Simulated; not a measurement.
## A substitution series on C: OH to Cl

Gas-phase molecules. On one C centre that keeps F, n of the OH ligands are replaced by Cl. The HOMO–LUMO gap y in eV at wB97M-V/def2-TZVPP. Shapes: PBE0-D4/def2-TZVP. Flexible molecules stand in one conformer, not always the lowest. Programs: an electronic-structure code.

| molecule | n | y (eV) |
| --- | --- | --- |
| CH3FO3 | 0 | 13.56 |
| CH2ClFO2 | 1 | ? |
| CHCl2FO | 2 | 12.88 |
| CCl3F | 3 | 12.51 |

Problem. Fit y = c + s·n to the known rows and predict CH2ClFO2.

Solution. 
1. Means of the 3 rows: n = 1.66667, y = 12.983.
2. Σ(Δn)² = 4.6667, Σ(Δn·Δy) = -1.6267, so the slope is -1.6267/4.6667 = -0.34858.
3. Intercept: 12.983 − (-0.34858) × 1.66667 = 13.564. The largest residual of the fit is 0.013.
4. CH2ClFO2: 13.564 + (-0.34858) × 1 = 13.22 eV.

The run gave 13.45 eV, so the prediction is off by -0.23 eV, more than the largest residual. The steps per swap are uneven (-0.11, -0.57, -0.37), so a line is a poor model. Other levels give for CH2ClFO2: PBE-D4/def2-TZVPP 6.68; r2SCAN-D4/def2-TZVPP 7.39; PBE0-D4/def2-TZVPP 9.44 eV. Orbital gaps aren't excitation energies, and the LUMO depends on the basis.

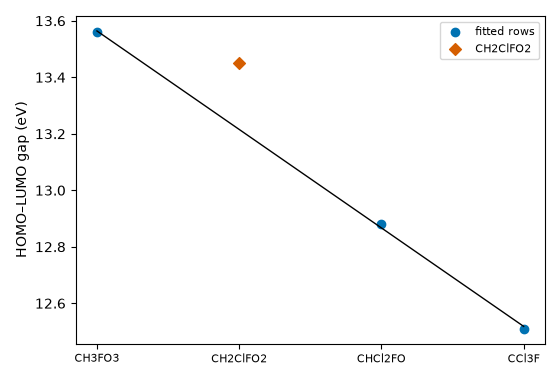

The fitted line, with the withheld member.

Cost: 16 timed runs behind this (inputs of 5 to 8 atoms) took 1.6 to 13 s of wall time each (median 3.4 s), on 2 to 4 threads of various Arm Neoverse and Intel Xeon processors. The hosts were shared with other jobs. The program was a development build.
